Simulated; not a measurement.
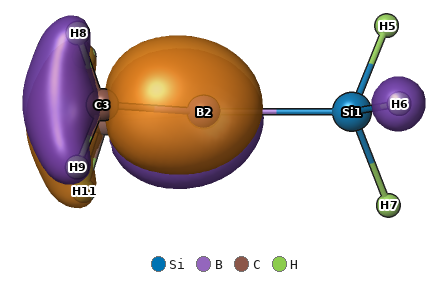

C2H7BSi (SMILES [SiH3]B1CC1). One frontier orbital at ±0.15 Å⁻³ᐟ² (orange and purple are the two phases), seen from one side.

Geometry: PBE0-D4/def2-TZVP.

These are results of RKS PBE0-D4/def2-TZVPP, not measurements.

Input

```
crystal:
  periodic: [false, false, false]
  atoms:
    - {symbol: Si, position_ang: [-0.915105, 1.526236, -0.798795]}
    - {symbol: B, position_ang: [0.000906, -0.010473, 0.054897]}
    - {symbol: C, position_ang: [0.301350, -0.926073, 1.245768]}
    - {symbol: C, position_ang: [0.971010, -1.189596, -0.096485]}
    - {symbol: H, position_ang: [-1.766653, 1.009683, -1.908244]}
    - {symbol: H, position_ang: [-1.777195, 2.320022, 0.117359]}
    - {symbol: H, position_ang: [0.103215, 2.439938, -1.389666]}
    - {symbol: H, position_ang: [-0.461139, -1.621999, 1.584994]}
    - {symbol: H, position_ang: [0.914135, -0.550688, 2.060888]}
    - {symbol: H, position_ang: [0.659379, -2.062689, -0.663248]}
    - {symbol: H, position_ang: [2.035498, -0.991259, -0.186970]}
basis:
  gaussian: {orbitals: def2-TZVPP}
hamiltonian: {xc: pbe0, dispersion: d4}
output: {orbitals: {seedname: orbitals}}
```

Launched as:

```sh
dft run in.yaml --threads 2 --pin off --events-out ev --progress --plain --max-ram 4352MiB
```

Which orbital is it: HOMO or LUMO?

The HOMO, at −7.36 eV. It lies mainly on B2 (about 30 %), C4 (about 25 %) and C3 (about 25 %).

Run time: the PBE0-D4/def2-TZVPP single point behind this (11 atoms in its input) took 4.2 s of wall time on 2 threads of Arm Neoverse V1. The host was shared with other jobs. The program was a development build.
